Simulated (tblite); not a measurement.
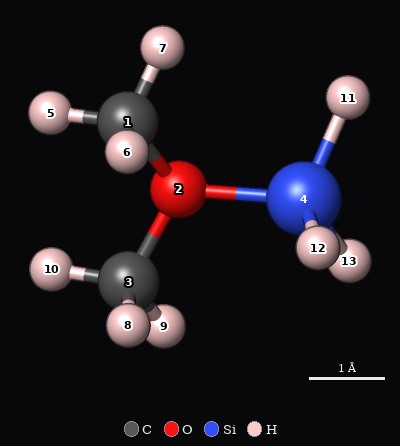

**Figure 1.** The structure as given in the input (ball-and-stick view, seen at a tilt; atoms are numbered from 1 in the order of the input). Bond lengths as drawn: C–H 1.09 to 1.10 Å, C–O 1.42 to 1.43 Å, H–Si 1.47 to 1.50 Å and O–Si 1.70 Å.

C$_{2}$H$_{9}$OSi (charge +1): geometry relaxation

C$_{2}$H$_{9}$OSi, charge +1, SMILES C[O+](C)[SiH3], computed with GFN2-xTB geometry optimisation, gas phase (tblite 0.8.0).

Input file
```
{"job": {"xc": "GFN2-xTB", "basis": "xTB", "kind": "relax"}, "charge": 1, "multiplicity": 1}
C      1.398100    -0.132400    -0.291100
O      0.135600    -0.103900     0.373200
C     -0.652900    -1.257900     0.148300
Si    -0.695400     1.369700     0.238200
H      1.918400    -1.059600    -0.038200
H      1.258100    -0.087300    -1.381600
H      2.036700     0.695600     0.036100
H     -0.972700    -1.311100    -0.899100
H     -1.537400    -1.272400     0.800100
H     -0.090600    -2.158700     0.384300
H      0.197500     2.464500     0.661200
H     -1.096300     1.537000    -1.167300
H     -1.903600     1.316900     1.118100
```

The first line tells a small driver script what to run in tblite; the rest is the geometry in Å.

Machine: 1 CPU thread, shared host.

Launch command:
```bash
OMP_NUM_THREADS=1 python <driver script> task.json out
```

Log
```
step      E/eV     max force
  0    -387.58164    2.711
  1    -387.69589    1.640
  2    -387.77146    0.551
  3    -387.79405    0.520
  4    -387.81741    0.300
  5    -387.82449    0.191
  6    -387.82862    0.132
  7    -387.83152    0.139
  8    -387.83402    0.167
  9    -387.83811    0.199
 10    -387.84313    0.179
 11    -387.84714    0.125
 12    -387.84921    0.138
 13    -387.85080    0.160
 14    -387.85316    0.159
 15    -387.85545    0.116
 16    -387.85712    0.106
 17    -387.85844    0.103
 18    -387.86027    0.146
 19    -387.86288    0.176
 20    -387.86542    0.125
 21    -387.86682    0.074
 22    -387.86741    0.061
 23    -387.86788    0.064
 24    -387.86850    0.069
 25    -387.86913    0.074
 26    -387.86962    0.064
 27    -387.87002    0.066
 28    -387.87048    0.065
 29    -387.87112    0.073
 30    -387.87192    0.079
 31    -387.87285    0.087
 32    -387.87396    0.101
 33    -387.87536    0.099
 34    -387.87692    0.101
 35    -387.87826    0.085
 36    -387.87920    0.068
 37    -387.88000    0.066
 38    -387.88087    0.085
 39    -387.88180    0.110
 40    -387.88261    0.098
 41    -387.88320    0.080
 42    -387.88355    0.079
 43    -387.88403    0.046
 44    -387.88439    0.039
 45    -387.88464    0.034
 46    -387.88485    0.037
 47    -387.88501    0.033
 48    -387.88513    0.025
 49    -387.88523    0.026
 50    -387.88534    0.028
 51    -387.88545    0.023
 52    -387.88551    0.014
 53    -387.88553    0.007
 54    -387.88553    0.007
 55    -387.88554    0.005
 56    -387.88555    0.006
 57    -387.88556    0.005
 58    -387.88556    0.003
 59    -387.88556    0.003
 60    -387.88556    0.004
 61    -387.88556    0.004
 62    -387.88557    0.004
 63    -387.88557    0.004
 64    -387.88557    0.002
```

Trajectory as extended XYZ (Å, eV, eV/Å), 8 of the 12 frames kept, from step=0 to step=64
```
13
Properties=species:S:1:pos:R:3:forces:R:3 step=0 energy=-387.58164
C     1.3981   -0.1324   -0.2911    0.4390  -0.3300  -0.3230
O     0.1356   -0.1039    0.3732    0.3680  -0.0980   0.2640
C    -0.6529   -1.2579    0.1483   -0.4170  -0.7300  -0.1480
Si   -0.6954    1.3697    0.2382   -1.5010   2.2400   0.2770
H     1.9184   -1.0596   -0.0382   -0.0470  -0.0120  -0.0120
H     1.2581   -0.0873   -1.3816    0.1220   0.0030   0.2560
H     2.0367    0.6956    0.0361   -0.3430  -0.0740  -0.0260
H    -0.9727   -1.3111   -0.8991   -0.0140  -0.0380   0.1380
H    -1.5374   -1.2724    0.8001    0.2560   0.2910  -0.1780
H    -0.0906   -2.1587    0.3843    0.2200  -0.0560   0.0160
H     0.1975    2.4645    0.6612    0.0460  -0.6100  -0.0640
H    -1.0963    1.5370   -1.1673    0.1590  -0.2240   0.1420
H    -1.9036    1.3169    1.1181    0.7110  -0.3620  -0.3410
13
Properties=species:S:1:pos:R:3:forces:R:3 step=11 energy=-387.84714
C     1.3920   -0.1405   -0.2997    0.0000  -0.0400   0.0170
O     0.1062   -0.0630    0.3258    0.0120  -0.1040  -0.0140
C    -0.6546   -1.2615    0.1366    0.0250  -0.0580   0.0050
Si   -0.7828    1.5133    0.2275   -0.0250   0.0810  -0.0400
H     1.8837   -1.0673   -0.0090    0.0260  -0.0360   0.0710
H     1.2937   -0.1213   -1.3858    0.0590   0.0660  -0.0070
H     1.9905    0.6960    0.0519    0.0080   0.0290  -0.0920
H    -0.9702   -1.3635   -0.9026   -0.0650   0.0140   0.0170
H    -1.5164   -1.2309    0.7986   -0.0410   0.0210  -0.0650
H    -0.0459   -2.1242    0.4008    0.0510  -0.0380   0.0740
H     0.2799    2.3956    0.6866   -0.0310  -0.0360  -0.0110
H    -1.1122    1.5527   -1.1966   -0.0440   0.1050   0.0520
H    -1.8684    1.2149    1.1481    0.0240  -0.0030  -0.0090
13
Properties=species:S:1:pos:R:3:forces:R:3 step=17 energy=-387.85844
C     1.3941   -0.1454   -0.3024    0.0150   0.0160  -0.0090
O     0.0945   -0.0613    0.2909    0.0100   0.0090  -0.0170
C    -0.6539   -1.2713    0.1341   -0.0100   0.0240   0.0000
Si   -0.7847    1.5146    0.2191   -0.0350   0.0700  -0.0060
H     1.8736   -1.0660    0.0294    0.0660   0.0270  -0.0370
H     1.3295   -0.1252   -1.3906    0.0070  -0.0970  -0.0230
H     1.9835    0.7049    0.0305    0.0140   0.0110   0.0440
H    -0.9829   -1.3930   -0.8985    0.0620  -0.0800  -0.0190
H    -1.5261   -1.2218    0.7808   -0.0030  -0.0170   0.0350
H    -0.0287   -2.1124    0.4346   -0.0840  -0.0360  -0.0170
H     0.2948    2.3667    0.6930   -0.0260   0.0030  -0.0130
H    -1.1491    1.6232   -1.1929   -0.0110   0.0510   0.0720
H    -1.8490    1.1874    1.1542   -0.0050   0.0210  -0.0100
13
Properties=species:S:1:pos:R:3:forces:R:3 step=29 energy=-387.87112
C     1.4025   -0.1551   -0.3165   -0.0080   0.0160   0.0050
O     0.0834   -0.0590    0.2321   -0.0040  -0.0610   0.0070
C    -0.6533   -1.2822    0.1219   -0.0200  -0.0160   0.0040
Si   -0.7896    1.5276    0.2329   -0.0190   0.0640   0.0160
H     1.8975   -1.0467    0.0710   -0.0230   0.0240   0.0110
H     1.3726   -0.2006   -1.4059   -0.0030  -0.0140   0.0030
H     1.9596    0.7218    0.0015    0.0520   0.0220  -0.0470
H    -0.9491   -1.4754   -0.9106    0.0290   0.0170   0.0060
H    -1.5388   -1.2003    0.7472   -0.0300  -0.0200  -0.0260
H    -0.0431   -2.1111    0.4838   -0.0070   0.0350   0.0110
H     0.3046    2.3626    0.7057   -0.0210  -0.0380   0.0110
H    -1.2028    1.7386   -1.1498    0.0130  -0.0250  -0.0020
H    -1.8479    1.1803    1.1689    0.0400  -0.0060   0.0010
13
Properties=species:S:1:pos:R:3:forces:R:3 step=34 energy=-387.87692
C     1.3986   -0.1592   -0.3304   -0.0230   0.0010  -0.0040
O     0.0726   -0.0531    0.2011   -0.0300   0.0880   0.0090
C    -0.6522   -1.2837    0.1076    0.0100   0.0000  -0.0110
Si   -0.7922    1.5463    0.2620    0.0160  -0.0820  -0.0560
H     1.8886   -1.0219    0.1242    0.0620   0.0590  -0.0120
H     1.3824   -0.2816   -1.4156   -0.0410  -0.0070   0.0400
H     1.9470    0.7462   -0.0771   -0.0160  -0.0580  -0.0100
H    -0.8883   -1.5292   -0.9286    0.0290   0.0390  -0.0330
H    -1.5755   -1.1899    0.6738    0.0160   0.0040   0.0030
H    -0.0451   -2.0813    0.5354   -0.0430  -0.0480   0.0440
H     0.3125    2.3575    0.7418    0.0240   0.0010   0.0270
H    -1.2157    1.7725   -1.1133   -0.0080   0.0160  -0.0290
H    -1.8371    1.1779    1.2015    0.0050  -0.0120   0.0330
13
Properties=species:S:1:pos:R:3:forces:R:3 step=46 energy=-387.88485
C     1.3908   -0.1626   -0.3417   -0.0170   0.0050   0.0130
O     0.0708   -0.0494    0.1999   -0.0180  -0.0010  -0.0070
C    -0.6494   -1.2821    0.0939    0.0060   0.0090   0.0080
Si   -0.7878    1.5415    0.2804    0.0030   0.0210   0.0300
H     1.9221   -0.9636    0.1736    0.0200   0.0010   0.0110
H     1.3502   -0.3837   -1.4091    0.0090   0.0130  -0.0170
H     1.9171    0.7746   -0.1823    0.0010   0.0030  -0.0100
H    -0.7881   -1.5581   -0.9526   -0.0160   0.0040  -0.0040
H    -1.6185   -1.1658    0.5719    0.0040   0.0010  -0.0110
H    -0.0909   -2.0680    0.6039   -0.0100  -0.0110   0.0150
H     0.3179    2.3401    0.7858    0.0060  -0.0130  -0.0220
H    -1.2259    1.8068   -1.0852    0.0100  -0.0150   0.0150
H    -1.8127    1.1708    1.2437    0.0020  -0.0180  -0.0220
13
Properties=species:S:1:pos:R:3:forces:R:3 step=52 energy=-387.88551
C     1.3900   -0.1605   -0.3421    0.0070   0.0000  -0.0040
O     0.0698   -0.0500    0.1994    0.0050   0.0040   0.0000
C    -0.6512   -1.2817    0.0938   -0.0040   0.0010  -0.0020
Si   -0.7852    1.5415    0.2870    0.0010  -0.0100  -0.0100
H     1.9283   -0.9538    0.1789    0.0000   0.0040  -0.0010
H     1.3507   -0.3872   -1.4089    0.0010   0.0000   0.0040
H     1.9120    0.7809   -0.1923   -0.0060  -0.0030   0.0010
H    -0.7848   -1.5600   -0.9530   -0.0020  -0.0050   0.0040
H    -1.6242   -1.1605    0.5624    0.0020   0.0000  -0.0010
H    -0.1004   -2.0678    0.6127   -0.0050   0.0020  -0.0030
H     0.3278    2.3351    0.7813    0.0020   0.0040   0.0050
H    -1.2242    1.8064   -1.0777    0.0010   0.0000   0.0010
H    -1.8131    1.1582    1.2407   -0.0030   0.0020   0.0070
13
Properties=species:S:1:pos:R:3:forces:R:3 step=64 energy=-387.88557
C     1.3905   -0.1605   -0.3440   -0.0010   0.0000   0.0000
O     0.0690   -0.0499    0.1944    0.0000  -0.0010   0.0020
C    -0.6519   -1.2820    0.0921    0.0000   0.0000  -0.0010
Si   -0.7847    1.5407    0.2890    0.0000   0.0010   0.0010
H     1.9307   -0.9479    0.1837    0.0000   0.0010   0.0000
H     1.3536   -0.3952   -1.4091    0.0010   0.0000  -0.0010
H     1.9083    0.7840   -0.2002    0.0000  -0.0010   0.0000
H    -0.7799   -1.5673   -0.9534    0.0000  -0.0010  -0.0010
H    -1.6276   -1.1574    0.5541    0.0010   0.0000   0.0000
H    -0.1047   -2.0653    0.6187   -0.0010   0.0010   0.0000
H     0.3283    2.3333    0.7860    0.0000   0.0000   0.0000
H    -1.2252    1.8102   -1.0742    0.0000   0.0000   0.0000
H    -1.8107    1.1579    1.2453    0.0000   0.0000   0.0000
```

Results in brief

| quantity | value |
| --- | --- |
| outcome | converged |
| total energy | −387.8856 eV |
| peak memory | 0.18 GiB |

The GFN2-xTB geometry optimisation behind this (13 atoms in its input) took 0.13 s on one thread of AMD EPYC 9R45. The machine was shared with other jobs, which can slow a run.
